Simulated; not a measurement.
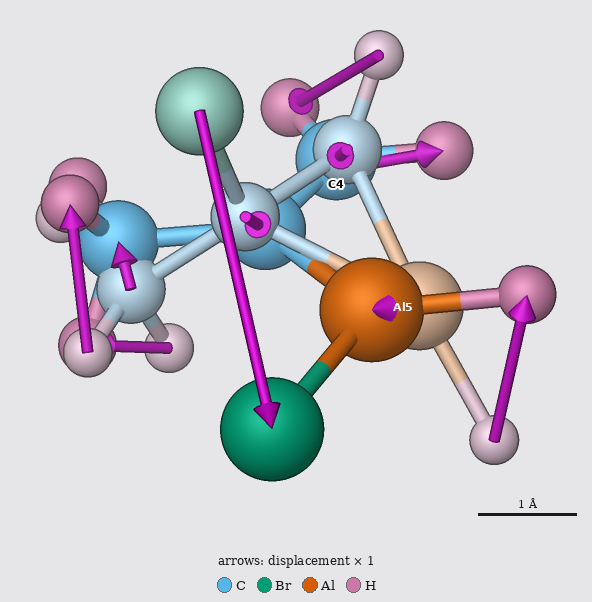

This is a relaxation of C3H6AlBr (coarse preliminary run). The starting structure is drawn faded, the final one solid; purple arrows show the displacements, at their true length. The two geometries are superimposed by the best rigid fit.

A ball-and-stick model, seen from a free direction.

The start comes from a force field.

Level of theory: RKS PBE-D4/def2-SVP. (force threshold 0.03 eV/Å; at most 200 steps)

### What happened in the run?

Over 34 accepted moves (35 points after the start) the energy falls by 327.3 kJ/mol. The largest force component goes from 3.9 to 0.026 eV/Å. The line search rejected the trial step at point 27 of the run, counted from 0. The atom that moves furthest after the best rigid fit is the Br atom (3.45 Å). Largest moves by element: Br 3.45 Å, H 2.03 Å, Al 0.81 Å, C 0.68 Å. Among the contacts that change: Br–C 2.860 → 4.847 Å, Br–C 1.907 → 3.659 Å, Br–C 2.874 → 3.993 Å, Al–Br 3.301 → 2.282 Å. New bonds form: Al–Br (3.30 → 2.28 Å). Bonds break: Br–C (1.91 → 3.66 Å). Among the angles between lasting bonds that change: C–C–Al 68.5° → 113.4°, C–Al–H 145.8° → 122.1°, C–C–H 111.2° → 122.3°.

The run behind this (11 atoms in its input) took 55 s on 4 threads of Arm Neoverse V1. The command was `dft run in.yaml --threads 4 --pin off --events-out ev --progress --plain --max-ram 10444MiB`. The host was shared, and the program was a development build.
